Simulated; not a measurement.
# CH8N2Si: the cost of one run

Method: PBE0-D4, def2-SVP first, then def2-TZVP; program: unnamed code, Gaussian basis.

152 further runs of the same task are left out: 152 set aside as unsound or not needed.

## (1) The starting structure

The guess: 12 atoms, charge 0, spin multiplicity 1.

Atoms are counted from 1 here; the program's logs count them from 0.

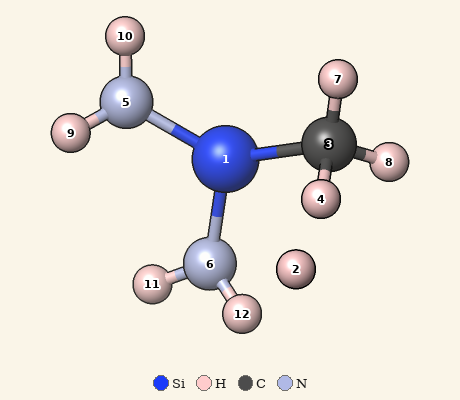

The starting geometry (silicon blue, hydrogen pink, carbon dark grey, nitrogen light blue); atoms are numbered from 1 in the order of the file.

Geometry (Å):

```
Si   -0.21690    0.56930   -0.04540
H     0.90220   -2.48850   -0.10290
C     1.13530   -0.13600   -1.04630
H     1.15670   -1.26180   -0.66880
N    -0.16500    1.45060    1.41790
N    -1.71230   -0.20950   -0.23310
H     2.11410    0.30710   -0.88680
H     0.92910   -0.17350   -2.11190
H    -0.53500    1.04900    2.26750
H     0.59410    2.08170    1.61730
H    -2.51600   -0.02150    0.34340
H    -1.68620   -1.16710   -0.55080
```

Distances that are to change: H2–H4 1.37 Å, Si1–H2 3.26 Å, C3–H4 1.19 Å.

## (2) Relaxing the guess with the reacting distances held

hold/in.yaml reads:

```yaml
crystal:
  periodic: [false, false, false]
  atoms:
    - {symbol: Si, position_ang: [-0.216900, 0.569300, -0.045400]}
    - {symbol: H, position_ang: [0.902200, -2.488500, -0.102900]}
    - {symbol: C, position_ang: [1.135300, -0.136000, -1.046300]}
    - {symbol: H, position_ang: [1.156700, -1.261800, -0.668800]}
    - {symbol: N, position_ang: [-0.165000, 1.450600, 1.417900]}
    - {symbol: N, position_ang: [-1.712300, -0.209500, -0.233100]}
    - {symbol: H, position_ang: [2.114100, 0.307100, -0.886800]}
    - {symbol: H, position_ang: [0.929100, -0.173500, -2.111900]}
    - {symbol: H, position_ang: [-0.535000, 1.049000, 2.267500]}
    - {symbol: H, position_ang: [0.594100, 2.081700, 1.617300]}
    - {symbol: H, position_ang: [-2.516000, -0.021500, 0.343400]}
    - {symbol: H, position_ang: [-1.686200, -1.167100, -0.550800]}
basis:
  gaussian: {orbitals: def2-SVP}
hamiltonian: {xc: pbe0, dispersion: d4}
relax: {f_tol: 0.04, max_steps: 150, escape_saddle: false, constraints: [{distance: [1, 3]}, {distance: [0, 1]}, {distance: [2, 3]}]}
```

On the command line:

```sh
> dft run in.yaml --threads 4 --pin off --events-out ev --progress --plain --max-ram 9574MiB
```

**Question.** How long does this run take on 4 threads of Arm Neoverse V1, shared host?

About 20 s.
